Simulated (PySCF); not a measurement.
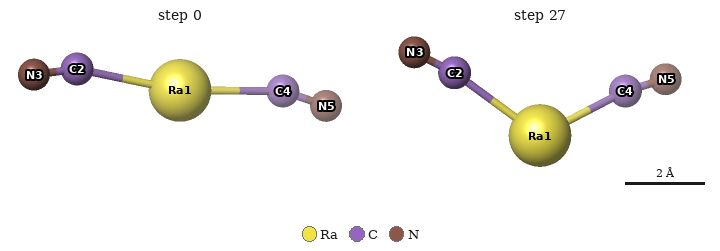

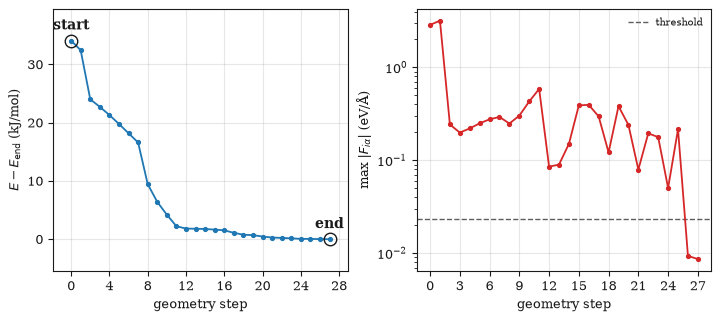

First and last geometry of a relaxation of RaC2N2, with the history of the run. A ball-and-stick model, seen at a tilt.

The start is a saddle point found before, displaced along its imaginary mode.

Level of theory: RKS BP86, Ra CRENBL with ECP78, C def2-SVP, N def2-SVP; non-relativistic Hamiltonian with scalar-relativistic core potentials; density fitting in PySCF.

Input file:
```
mol = gto.M(atom='''
Ra    -0.00846     0.02263     0.00000
C      0.08758    -0.23416     2.81969
N     -0.00675     0.01804     4.00296
C      0.08758    -0.23416    -2.81969
N     -0.00675     0.01804    -4.00296''',
    basis={'Ra': 'CRENBL', 'C': 'def2-SVP', 'N': 'def2-SVP'},
    ecp={'Ra': 'CRENBL'},
    charge=0, spin=0)
mf = dft.RKS(mol, xc='B88,P86')
mf.grids.atom_grid = (50, 194)  # f atoms: at least (60, 302), unpruned
mf = mf.density_fit()  # Ra AutoAux, C def2-universal-JKFIT, N def2-universal-JKFIT
mf.conv_tol = 1e-08; mf.max_cycle = 55
mf.kernel(dm0)
# quasi-Newton relaxation in Cartesian coordinates to a largest gradient under 0.00045 Eh/bohr, steps kept in the point group
```

Command:
```bash
OMP_NUM_THREADS=2 python run.py
```

What do the curves and the structures tell?

Answer. It converged. The energy falls by 34.1 kJ/mol in 27 geometry steps. Largest force component: 2.9 eV/Å at the start, 0.0086 eV/Å at the end. The largest move after the best rigid fit is that of Ra1, 1.19 Å. By element the largest moves are Ra 1.19 Å, N 0.85 Å, C 0.48 Å. Near-neighbour distances that change, for instance: Ra1–C2 2.833 → 2.732 Å, C2–N3 1.214 → 1.183 Å. Bond angles that change, for instance: C2–Ra1–C4 168.9° → 117.9°, Ra1–C2–N3 161.6° → 170.0°.

The PySCF run behind this (5 atoms in its input) took 1.8 min (wall time) on 2 threads of Arm Neoverse N1. The host was shared with other jobs.
